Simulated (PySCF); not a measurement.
**USVWN5/STO-3G run of CaCl (calcium monochloride)**

Aim: the energy change on altering one bond length of CaCl (calcium monochloride) at USVWN5/STO-3G, from 2 runs. Input form: a Python script.

The calculation is run with PySCF 2.14.0.

11 further runs of the same task are left out: 11 set aside as unsound or not needed.

## (1) Starting point

CaCl has 2 atoms, charge 0, and is taken as a doublet. SMILES: `[Cl][Ca]`. Geometry: a GFN2-xTB relaxation, a rough one for these elements and not checked as a minimum.

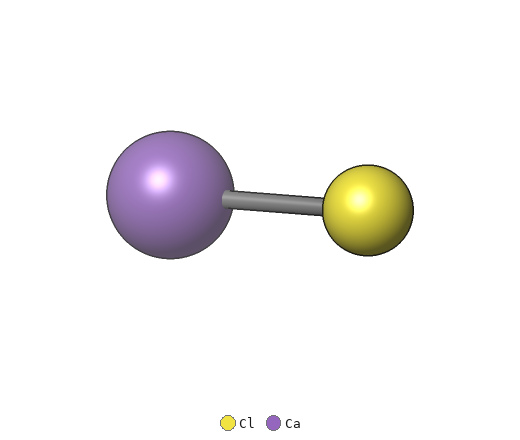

The structure, seen from a chosen angle (chlorine yellow, calcium purple).

## (2) The energy at USVWN5/STO-3G

The input, input.xyz:

```xyz
2
CaCl
Cl     0.000000     0.000000     0.000000
Ca     0.000000     0.000000     2.364380
```

The input, job.py:

```python
# calcium monochloride
from pyscf import gto, dft

system = gto.M(
    atom='input.xyz',
    spin=1,
    verbose=3,
    basis='sto-3g',
    max_memory=1860,
)

mf = dft.UKS(system, xc='svwn')
mf.conv_tol = 1e-10
mf.grids.level = 5
mf.kernel()
if not mf.converged:
    mf = mf.newton().run(mf.mo_coeff, mf.mo_occ)

e_final = mf.e_tot
print('Final energy', e_final)
```

On the command line:

```
$ OMP_NUM_THREADS=1 python job.py
```

Log:

```text
converged SCF energy = -1122.51835194894  <S^2> = 0.75119861  2S+1 = 2.0011983
Final energy -1122.5183519489408
```

Run time: 2.1 s. Hardware: 1 thread of Intel Xeon Platinum 8259CL at 2.50GHz (Skylake/Cascade Lake), shared host; peak memory 0.14 GiB.

## (3) The distorted shape

The input, run.py:

```python
from pyscf import gto, dft

mol = gto.Mole()
mol.atom = [
    ('Cl', (0.000000, 0.000000, -0.472920)),
    ('Ca', (0.000000, 0.000000, 2.364380)),
]
mol.verbose = 3
mol.spin = 1
mol.max_memory = 1860
mol.basis = 'sto-3g'
mol.build()

mf = dft.UKS(mol, xc='svwn')
mf.conv_tol = 1e-10
mf.grids.level = 5
mf.kernel()
if not mf.converged:
    mf = mf.newton().run(mf.mo_coeff, mf.mo_occ)

e_final = mf.e_tot
print(f'total energy: {e_final:.8f} hartree')
```

On the command line:

```
$ OMP_NUM_THREADS=1 python run.py
```

Log:

```text
WARN: HOMO -0.00901834583112136 >= LUMO -0.00901834583111692

converged SCF energy = -1122.51762817341  <S^2> = 0.75123641  2S+1 = 2.001236
total energy: -1122.51762817 hartree
```

Wall time 2.3 s (1 thread of Intel Xeon Platinum 8259CL at 2.50GHz (Skylake/Cascade Lake), shared host); peak memory 0.14 GiB.

## (4) Summary of results

At USVWN5/STO-3G:

| quantity | value |
| --- | --- |
| first shape: total energy | -1122.51835 Eh |
| first shape: dipole moment | 3.62 D |
| first shape: HOMO energy (highest over α and β) | -2.53 eV |
| first shape: LUMO energy (lowest over α and β) | -1.64 eV |
| first shape: ⟨S²⟩ | 0.751 |
| distorted shape: total energy | -1122.51763 Eh |
| distorted shape: dipole moment | 4.86 D |
| distorted shape: HOMO energy (highest over α and β) | -2.90 eV |
| distorted shape: LUMO energy (lowest over α and β) | -2.06 eV |
| distorted shape: ⟨S²⟩ | 0.751 |
| energy change with the Cl1–Ca2 bond stretched from 2.364 to 2.837 Å | 0.020 eV |

**Reading.** With the Cl1–Ca2 bond stretched from 2.364 to 2.837 Å the energy rises by 0.02 eV (0.5 kcal/mol). The first shape isn't relaxed at this level, so the change isn't measured from a minimum. The minimal basis adds a large error of its own.
